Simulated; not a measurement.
## Run report: YPb3, single-point calculation (part 1 of 2)

System: YPb3 (Pm-3m, 4 atoms in the cell).
Method: DFT, PBE, plane waves, PAW, spin-orbit coupling, Ueff = 2 eV on Y d.

The structure was built on a prototype by a generator; it need not be a known phase.

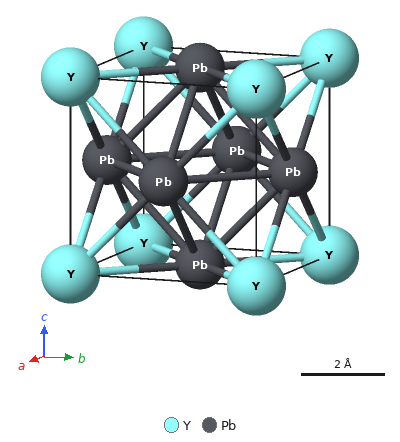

*The input geometry (ball-and-stick view of the cell of the calculation, seen slightly off an axis).*

Input
```yaml
crystal:
  lattice:
    - [4.8229972806, 0.0, 0.0]
    - [0.0, 4.8229972806, 0.0]
    - [0.0, 0.0, 4.8229972806]
  atoms:
    - { symbol: "Y", position: [0.0, 0.0, 0.0] }
    - { symbol: Pb, position: [0.0, 0.5, 0.5] }
    - { symbol: Pb, position: [0.5, 0.5, 0.0] }
    - { symbol: Pb, position: [0.5, 0.0, 0.5] }
basis:
  ecutwfc: 420
  ecutrho_ratio: 4
kpoints:
  mp_grid: { grid: [6, 6, 6] }
hamiltonian:
  xc: pbe
  hubbard: { sites: [{ species: "Y", l: d, u_eff: 2.0 }], double_counting: fll }
scf:
  occupations: { method: gaussian, width: 0.05 }
  initial_density: { chi_scale: 0.3 }
  lower_state_search: light
output:
  forces: true
  stress: true
  write_density: true
  write_potential: true
  elf: true
  volumetric_format: npy
magnetization:
  noncollinear: true
  spin_orbit: true
```

Machine: 8 threads of Arm Neoverse N1, 98 GiB of memory available, shared host.

Command:
```bash
dft run input.yaml --threads 8 --pin off --max-ram 15360MiB --backend cpu --events-out ev --progress --plain --runs-dir out
```

What the program printed
```
Y: projections on atomic orbitals take those of the free atom [Ar 3d10] 4s2 4p6 4d1 5s2, of charge +0.00 (hamiltonian.pseudopotentials.projection_atoms); the dataset's partial waves leave at most 1.6e-8 of an orbital's norm unspanned inside its sphere
Pb: projections on atomic orbitals take those of the free atom [Xe 4f14] 5d10 6s2 6p2, of charge +0.00 (hamiltonian.pseudopotentials.projection_atoms); the dataset's partial waves leave at most 4.5e-6 of an orbital's norm unspanned inside its sphere
Engine: dft, aarch64-unknown-linux-gnu
Pseudopotentials: kind: paw_fr
Pseudopotential: Y, paw_fr, valence charge 11, recommended cutoff 420 eV (normal), Y.paw#standard-fr
Pseudopotential: Pb, paw_fr, valence charge 14, recommended cutoff 420 eV (normal), Pb.paw#standard-fr
Functional definition: PBE
  parameter kappa = 0.804
  parameter beta = 0.06672455060314922
  exchange = pbe_x(kappa = kappa, mu = beta*pi^2/3)
  correlation = pbe_c(beta = beta)
non-collinear run that drives no moment, with spin-orbit: no starting moment large enough to seed its density (crystal.atoms[].spin), no starting occupations that ask for one, no magnetisation constraint and no magnetic field, so the semilocal B_xc is pinned to zero
Crystal: 4 atoms, lattice volume = 112.189 Å³
Basis set: ecut = 420 eV, 2109 PW (Γ), exchange–correlation on 72×72×72 points (8 copies of the dense FFT grid, shifted against one another)
Bands: 64, of which v1, the nominal top of the filled ones, is band 53 counted from 1 (52 counted from 0)
Symmetry: 48 space group operations + 48 with time reversal
Magnetic group: BNS 221.93 (UNI 1595), of the structure as read, at distance tolerance 4.8e-5 Å
k-points: 20 of 216
Projection manifold: j_resolved (fully-relativistic pseudo-atomic orbitals)
Non-local potential: Y, projectors of the file, l = 0: 3, l = 1: 4, l = 2: 4, l = 3: 2
Non-local potential: Pb, projectors of the file, l = 0: 2, l = 1: 4, l = 2: 4, l = 3: 4
PAW form: soft (Blöchl's): semilocal exchange-correlation on the pseudo side does not see the compensation charge
PAW one-centre angular grid: Y, 590 points (default); XC on 64 Gauss nodes
PAW one-centre angular grid: Pb, 590 points (default); XC on 96 Gauss nodes
Initial density: superposition of atomic densities (chi_scale 0.3, normalization cell, long waves kept (reshape's long-wave potential 0.00 eV rms))
Initial wavefunctions: pseudopotential atomic-orbital guess
Functional: x = pbe(κ = 0.804, μ = 0.2195149727645171), c = pbe(β = 0.06672455060314922)
SCF iter   1: F=—  HF=-39702.576865 eV  |F-HF|=—  |Δ(HF+E_count)|=         —  Δρ=1.87e-1  dr2=1.38e2  dr2_m=0.00e0 (ungated)  ethr=3.10e-3  |M|=0.00e0 ∫|m|=0.00e0 μB  |m|>n=0.0e0 m-floor=0.0e0 τ_xc=0.0e0  β_m=0.30  ⟨swp⟩=7.5  Hψ=6294  notcnv=0  defer=2
preconditioner: auto → Resta (q_TF=auto, 2.408 Å⁻¹)  ε∞=6.2  [insulator: Δε(μ)=0.062 eV  Ē_g=10.346 eV  σ=0.050 eV  W_gap=0.62  n_scr=26 (ndim 8)  ℏωp=23.5 eV  f_vac=0.000  D(μ)=3.84/eV (n_scr^D=26)  ε∞_Penn≈6.2]
spin=Noncollinear: Resta preconditioning applied to the charge; magnetization (m_x, m_y, m_z) channels mix plain (no charge-response kernel on spin).
SCF iter   2: F=—  HF=-39685.919967 eV  |F-HF|=—  |Δ(HF+E_count)|=    1.67e1  Δρ=4.15e-2  dr2=7.01e0  dr2_m=0.00e0 (ungated)  ethr=3.10e-3  |M|=0.00e0 ∫|m|=0.00e0 μB  |m|>n=0.0e0 m-floor=0.0e0 τ_xc=0.0e0  β_m=0.33  ⟨swp⟩=4.5  Hψ=3152  notcnv=0  defer=62
SCF iter   3: F=—  HF=-39684.628623 eV  |F-HF|=—  |Δ(HF+E_count)|=    1.29e0  Δρ=1.96e-2  dr2=1.42e0  dr2_m=0.00e0 (ungated)  ethr=3.10e-3  |M|=0.00e0 ∫|m|=0.00e0 μB  |m|>n=0.0e0 m-floor=0.0e0 τ_xc=0.0e0  β_m=0.52  ⟨swp⟩=4.2  Hψ=2818  notcnv=0  defer=78
SCF iter   4: F=—  HF=-39684.393633 eV  |F-HF|=—  |Δ(HF+E_count)|=   2.35e-1  Δρ=7.68e-3  dr2=1.18e-1  dr2_m=0.00e0 (ungated)  ethr=2.69e-3  |M|=0.00e0 ∫|m|=0.00e0 μB  |m|>n=0.0e0 m-floor=0.0e0 τ_xc=0.0e0  β_m=0.69  ⟨swp⟩=5.5  Hψ=3068  notcnv=0  defer=70
SCF iter   5: F=—  HF=-39684.392076 eV  |F-HF|=—  |Δ(HF+E_count)|=   1.56e-3  Δρ=3.99e-3  dr2=5.57e-2  dr2_m=0.00e0 (ungated)  ethr=2.22e-4  |M|=0.00e0 ∫|m|=0.00e0 μB  |m|>n=0.0e0 m-floor=0.0e0 τ_xc=0.0e0  β_m=0.79  ⟨swp⟩=2.6  Hψ=1593  notcnv=0  defer=82
SCF iter   6: F=—  HF=-39684.380650 eV  |F-HF|=—  |Δ(HF+E_count)|=   1.14e-2  Δρ=2.40e-3  dr2=1.92e-2  dr2_m=0.00e0 (ungated)  ethr=1.05e-4  |M|=0.00e0 ∫|m|=0.00e0 μB  |m|>n=0.0e0 m-floor=0.0e0 τ_xc=0.0e0  β_m=0.90  ⟨swp⟩=2.5  Hψ=1428  notcnv=0  defer=82
SCF iter   7: F=—  HF=-39684.375294 eV  |F-HF|=—  |Δ(HF+E_count)|=   5.36e-3  Δρ=7.12e-4  dr2=1.25e-3  dr2_m=0.00e0 (ungated)  ethr=3.62e-5  |M|=0.00e0 ∫|m|=0.00e0 μB  |m|>n=0.0e0 m-floor=0.0e0 τ_xc=0.0e0  β_m=0.95  ⟨swp⟩=2.6  Hψ=2184  notcnv=0  defer=82
SCF iter   8: F=—  HF=-39684.375032 eV  |F-HF|=—  |Δ(HF+E_count)|=   2.62e-4  Δρ=2.60e-4  dr2=1.83e-4  dr2_m=0.00e0 (ungated)  ethr=2.37e-6  |M|=0.00e0 ∫|m|=0.00e0 μB  |m|>n=0.0e0 m-floor=0.0e0 τ_xc=0.0e0  β_m=0.97  ⟨swp⟩=2.0  Hψ=2058  notcnv=0  defer=82
SCF iter   9: F=—  HF=-39684.374993 eV  |F-HF|=—  |Δ(HF+E_count)|=   3.87e-5  Δρ=2.65e-5  dr2=1.86e-6  dr2_m=0.00e0 (ungated)  ethr=3.45e-7  |M|=0.00e0 ∫|m|=0.00e0 μB  |m|>n=0.0e0 m-floor=0.0e0 τ_xc=0.0e0  β_m=0.99  ⟨swp⟩=2.1  Hψ=2256  notcnv=0  defer=82
SCF iter  10: F=—  HF=-39684.375039 eV  |F-HF|=—  |Δ(HF+E_count)|=   4.61e-5  Δρ=3.66e-6  dr2=2.44e-8  dr2_m=0.00e0 (ungated)  ethr=1.89e-10  |M|=0.00e0 ∫|m|=0.00e0 μB  |m|>n=0.0e0 m-floor=0.0e0 τ_xc=0.0e0  β_m=0.99  ⟨swp⟩=19.6  Hψ=11990  notcnv=0
SCF iter  11: F=-39684.375039 eV  HF=-39684.375039 eV  |F-HF|=2.33e-10  |Δ(HF+E_count)|=  8.29e-10  Δρ=8.36e-7  dr2=8.27e-10  dr2_m=0.00e0 (ungated)  ethr=4.60e-11  |M|=0.00e0 ∫|m|=0.00e0 μB  |m|>n=0.0e0 m-floor=0.0e0 τ_xc=0.0e0  ⟨swp⟩=5.9  Hψ=7218  notcnv=0
SCF 1 converged in 11 iterations: F = -39684.375039 eV  dr2 = 8.27e-10
  greatest PAW one-centre occupation: 0.993 electrons in one spin orbital (limit 2), on the Y atom at site 0 (counted from 0), in its partial waves of l = 0
```

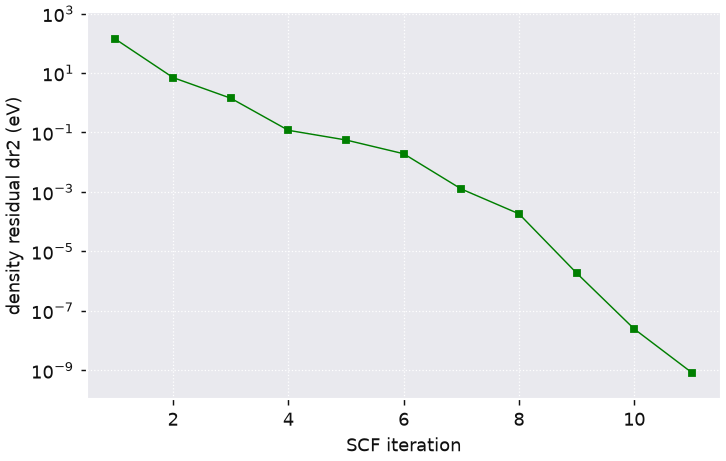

*Convergence of the self-consistent field: density residual dr2 against the SCF iteration.*

The residual falls at every step.

```
SCF converged after 11 iterations
Magnetization: |M| = 0.0000 μB,  M = (+0.0000, +0.0000, +0.0000) μB
Absolute magnetization: 0.0000 μB (∫|m|)
  site 0: m = (+0.0000, +0.0000, +0.0000) μB, |m| = 0.0000 μB  (R = 1.41 Å)
  site 1: m = (+0.0000, +0.0000, +0.0000) μB, |m| = 0.0000 μB  (R = 1.41 Å)
  site 2: m = (+0.0000, +0.0000, +0.0000) μB, |m| = 0.0000 μB  (R = 1.41 Å)
  site 3: m = (+0.0000, +0.0000, +0.0000) μB, |m| = 0.0000 μB  (R = 1.41 Å)
Free energy (F): -39684.375039 eV
Harris-Foulkes:  -39684.375039 eV  (|F-HF|=2.33e-10)
Internal energy: -39684.370951 eV  (E = F + TS)
E sigma→0 (E₀):  -39684.372995 eV
Entropy (-TS):   -0.004088 eV (-1.022 meV/atom)
Fermi energy:    12.073957 eV
--- Per-component energies (eV) ---
  E_band       = -159.439622
  E_kinetic    = 1180.364762
  E_local      = -3493.938600  (includes V_loc(G=0)·N_el)
  E_nonlocal   = 1100.685547
  E_hartree    = 1360.090001
  E_xc         = -837.202157
  E_vxc        = -599.345600  (∫ρ·V_xc dr)
  E_hubbard    = 1.532580  (on-site DFT+U / exact-exchange correction)
  E_vhub       = 1.150096  (the Hubbard potential's part of the band-sum identity)
  E_paw        = -34166.750953  (= ΣΔE_a)
  E_vpaw       = -1068.536080  (= ΣTr[D̂ρ^β])
  E_aug_tail   = 0.000147  (compensation charges beyond the density's cutoff)
  E_ewald      = -4829.152278
  E_smearing   = -0.004088  (= −TS)
  E_closure    = -0.000000  (closes the sum)
  Σ components = -39684.375039   (vs F -39684.375039, Δ=0.00e0)
--- Hubbard shell moments (per corrected site; Tr N, ν in electrons; μ in μ_B) ---
  shell 0: Tr N=1.9151  μ_S=(+0.0000, -0.0000, -0.0000)  μ_L=(-0.0000, +0.0000, -0.0000)  μ=(-0.0000, +0.0000, -0.0000)  ν=0.0780 (axis n/a)
--- Forces (eV/Å), atoms counted from 1 ---
  atom   1  Y      0.00000000    -0.00000000     0.00000000
  atom   2  Pb     0.00000000     0.00000000     0.00000000
  atom   3  Pb    -0.00000000     0.00000000     0.00000000
  atom   4  Pb    -0.00000000     0.00000000     0.00000000
  max |Σ_I F_I| component: 3.78e-28 eV/Å
--- Stress (GPa, compression-positive) ---
        3.706673      -0.000000       0.000000
       -0.000000       3.706673       0.000000
       -0.000000       0.000000       3.706673
  P = ⅓ Tr σ = 3.7067 GPa (37.067 kbar)
--- Band table (eV; the first three rows and the last of 20) ---
  k-point 0: bands = ["-32.0329", "-32.0329", "-12.9780", "-12.9780", "-11.5309", "-11.5309", "-11.5309", "-11.5309", "-6.1029", "-6.1029", "-6.1029", "-6.1029", "-6.0577", "-6.0577", "-6.0258", "-6.0258", "-6.0209", "-6.0209", "-6.0209", "-6.0209", "-3.6172", "-3.6172", "-3.6113", "-3.6113", "-3.6113", "-3.6113", "-3.5258", "-3.5258", "-3.5084", "-3.5084", "-3.5084", "-3.5084", "-3.3470", "-3.3470", "-3.2803", "-3.2803", "-3.2803", "-3.2803", "0.6815", "0.6815", "5.6221", "5.6221", "5.6221", "5.6221", "8.9744", "8.9744", "8.9744", "8.9744", "9.5985", "9.5985", "13.6562", "13.6562", "13.6872", "13.6872", "13.6872", "13.6872", "13.8044", "13.8044", "13.8044", "13.8044", "13.8356", "13.8356", "13.8671", "13.8671"]
  k-point 1: bands = ["-32.0328", "-32.0328", "-12.9795", "-12.9795", "-11.5351", "-11.5351", "-11.5316", "-11.5316", "-6.1009", "-6.1009", "-6.0946", "-6.0946", "-6.0531", "-6.0531", "-6.0268", "-6.0268", "-6.0210", "-6.0210", "-6.0192", "-6.0192", "-3.6115", "-3.6115", "-3.6040", "-3.6040", "-3.5952", "-3.5952", "-3.5252", "-3.5252", "-3.5055", "-3.5055", "-3.5031", "-3.5031", "-3.3568", "-3.3568", "-3.3053", "-3.3053", "-3.2944", "-3.2944", "0.8673", "0.8673", "4.9519", "4.9519", "5.6770", "5.6770", "9.0497", "9.0497", "9.3614", "9.3614", "9.8687", "9.8687", "12.3097", "12.3097", "12.6667", "12.6667", "13.1526", "13.1526", "13.7574", "13.7574", "13.8955", "13.8955", "14.3175", "14.3175", "14.8924", "14.8924"]
  k-point 2: bands = ["-32.0322", "-32.0322", "-12.9827", "-12.9827", "-11.5437", "-11.5437", "-11.5329", "-11.5329", "-6.0973", "-6.0973", "-6.0741", "-6.0741", "-6.0418", "-6.0418", "-6.0336", "-6.0336", "-6.0227", "-6.0227", "-6.0148", "-6.0148", "-3.6041", "-3.6041", "-3.5924", "-3.5924", "-3.5458", "-3.5458", "-3.5173", "-3.5173", "-3.4997", "-3.4997", "-3.4875", "-3.4875", "-3.3870", "-3.3870", "-3.3626", "-3.3626", "-3.3266", "-3.3266", "1.3995", "1.3995", "3.7296", "3.7296", "5.7992", "5.7992", "9.1928", "9.1928", "9.8963", "9.8963", "10.5720", "10.5720", "11.2092", "11.2092", "11.8660", "11.8660", "12.6643", "12.6643", "13.7619", "13.7619", "13.7845", "13.7845", "14.3125", "14.3125", "14.9531", "14.9531"]
```

Time and hardware: the run behind this (4 atoms in its input) needed 22 s on 8 threads of Arm Neoverse N1. The machine was shared, and the program was a development build.
